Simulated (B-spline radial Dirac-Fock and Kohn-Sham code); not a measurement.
Neutral radon, N7 (4f7/2) edge at 238.0 eV. Method: the first Born approximation on oscillator strengths in a Dirac–Hartree–Slater potential with a Latter tail, continuum alone (no white lines or fine structure) (computed with a radial B-spline solver).

A figure with this caption is to be made: «Energy-differential cross section of an inner-shell edge in electron energy loss, for the beam voltage and collection angle in the key.» What will it show?

The spectrum shows a delayed maximum about 150 eV above the edge: 18 b/eV just above threshold, 160 b/eV at most and 100 b/eV 300 eV higher, for 200 kV, 20 mrad. Integrated over the first 100 eV that is 5580 b.

The result:

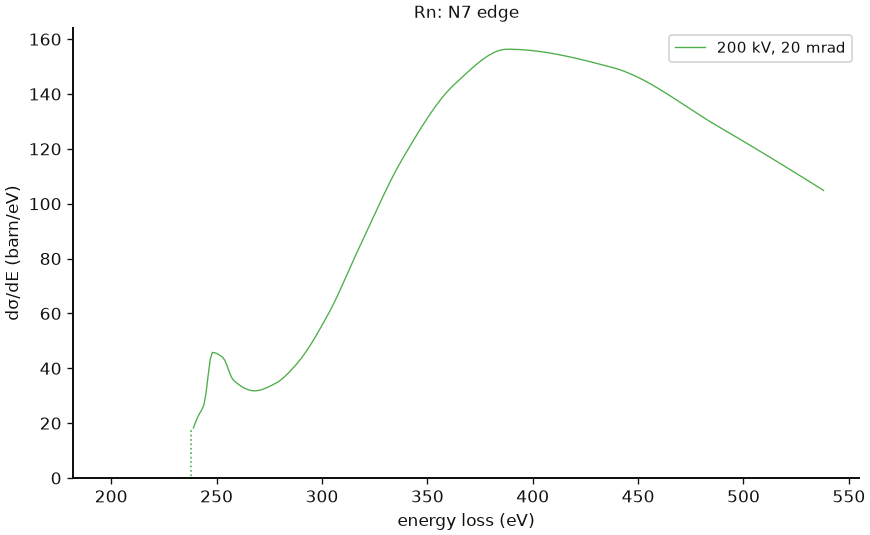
